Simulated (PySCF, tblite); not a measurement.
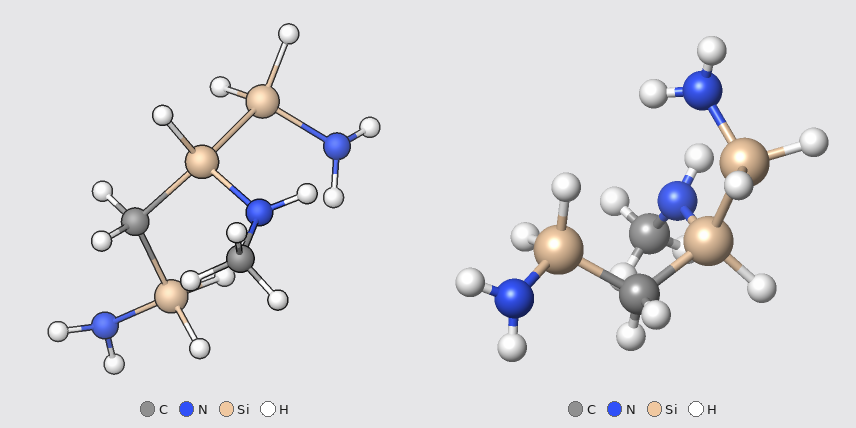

Both panels show the same species.

The geometry was computed by an optimisation with GFN2-xTB. A GFN2-xTB frequency run at this geometry shows a minimum.

**Give the formula.**

C2H15N3Si3, 23 atoms: 2 carbon, 15 hydrogen, 3 nitrogen and 3 silicon.

**What is the point group of this geometry?**

C1.

The parts below concern this one geometry. Atoms keep their numbers from picture to picture.

Electronic properties

A GFN2-xTB frequency run at this geometry shows a minimum. Method: PBE0/pcSseg-1, gas phase (PySCF 2.14.0).

Predict the main results.

- dipole moment: 1.81 D
- HOMO energy (Kohn–Sham orbital): −6.59 eV
- LUMO energy (Kohn–Sham orbital): 0.08 eV
- HOMO–LUMO gap: 6.67 eV

NMR shielding

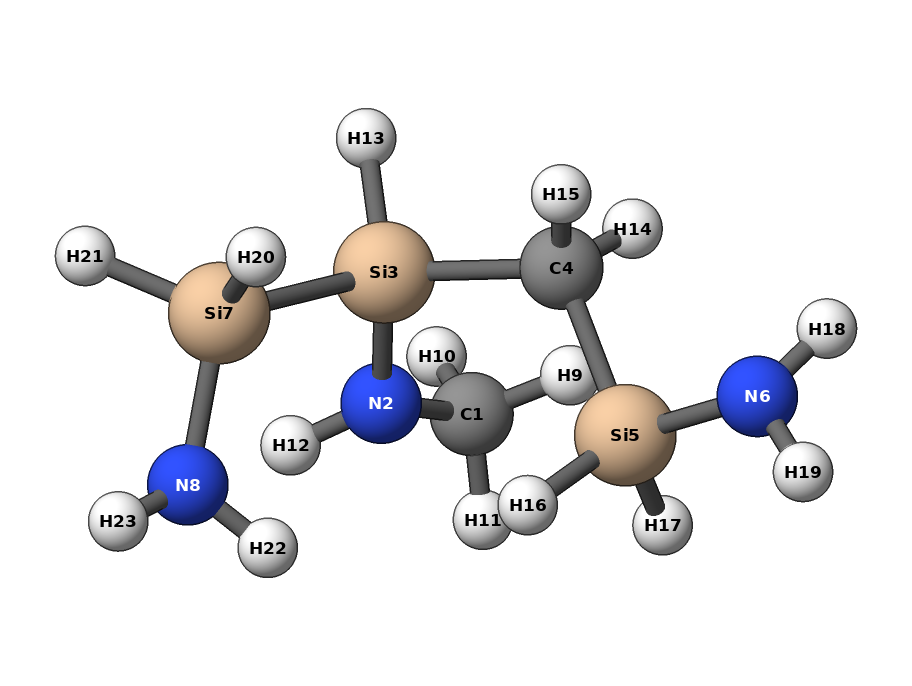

A GFN2-xTB frequency run at this geometry shows a minimum. Method: GIAO PBE0/pcSseg-1 NMR shielding, non-relativistic, gas phase (PySCF 2.14.0). Principal shieldings σ11 ≤ σ22 ≤ σ33, span Ω = σ33 − σ11, skew κ = 3(σiso − σ22)/Ω.

Give the shielding tensors of the Si atoms.

```tsv
atom	σ11	σ22	σ33	σiso	Ω	κ
Si3	334.0	376.3	440.7	383.7	106.7	0.21
Si5	342.3	371.9	434.1	382.7	91.8	0.35
Si7	364.3	382.6	474.7	407.2	110.5	0.67
```

Shieldings and span in ppm.

Quadrupole coupling

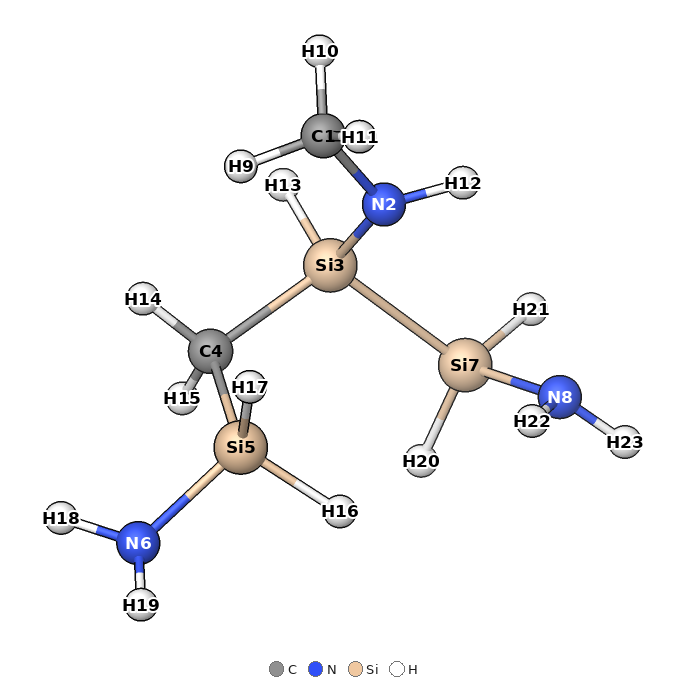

A GFN2-xTB frequency run at this geometry shows a minimum. Electric field gradients from the ground-state density, PBE0/pcSseg-1 (PySCF 2.14.0), non-relativistic apart from any core potentials.

Give the largest field-gradient component, the quadrupole coupling constant and the asymmetry for 14N at N2 (Q = 20.44 mb), 14N at N6 (Q = 20.44 mb), 14N at N8 (Q = 20.44 mb).

```tsv
atom	V_zz (a.u.)	e²qQ/h (MHz)	η
N2	−1.031	−4.95	0.37
N6	−0.945	−4.54	0.33
N8	−0.937	−4.50	0.29
```

Bond orders

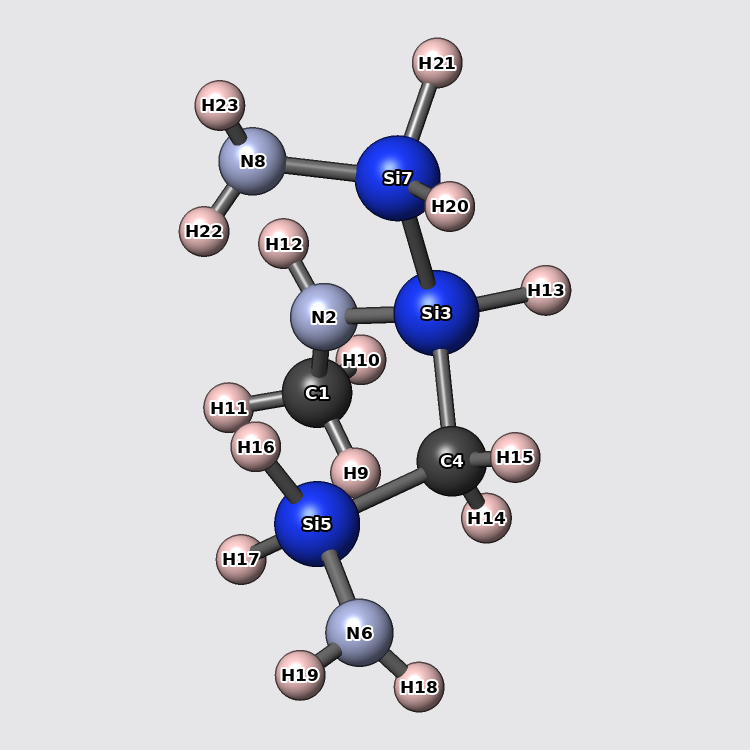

The thickness of each stick grows with its Mayer bond order. A GFN2-xTB frequency run at this geometry shows a minimum. Method: PBE0/pcSseg-1 (PySCF 2.14.0).

List the Mayer bond orders of C1–N2, N2–Si3, Si3–C4, Si3–Si7, C4–Si5, Si5–N6, Si7–N8 (bonds between heavy atoms, one of each equivalent set).

```csv
bond,Mayer order,length (Å)
C1–N2,0.97,1.443
N2–Si3,0.98,1.725
Si3–C4,0.90,1.905
Si3–Si7,0.94,2.290
C4–Si5,0.90,1.894
Si5–N6,1.04,1.728
Si7–N8,1.03,1.727
```

The geometry is semi-empirical. Around Si such bond lengths and angles can be off by a tenth of an ångström or more and by several degrees, and values that hang on the shape move with them.

Wall times with 23 atoms in the input: PBE0/pcSseg-1 NMR shielding in PySCF, 94 s, on one thread of Arm Neoverse V2. The hosts were shared with other jobs, which can slow a run.
